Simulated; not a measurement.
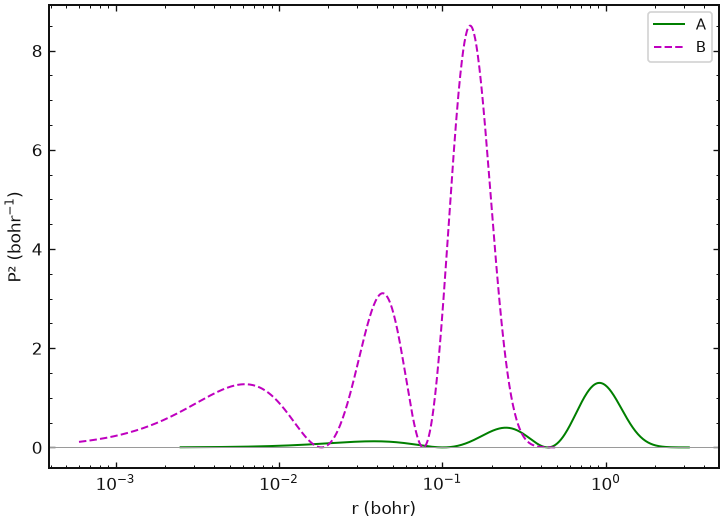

Two nuclei with the same 12 electrons, [Ne] 3s2, were computed: Ca⁸⁺; Po⁷²⁺. Method: scalar-relativistic Kohn-Sham, BLYP, spin-unpolarised, spherical densities, point nucleus; computed with the in-house radial solver.

The plot shows P² of the 3s orbital in both runs (large components where relativistic).

### Assign A and B.

A is Ca⁸⁺ (⟨r⟩ = 0.999 bohr, eigenvalue −178.8 eV); B is Po⁷²⁺ (⟨r⟩ = 0.155 bohr, eigenvalue −9525 eV). The larger nuclear charge pulls the orbital in.

Time and hardware: of two timed runs behind this, the shorter took 0.06 s of wall time and the longer 0.07 s, on one thread (processor not recorded).
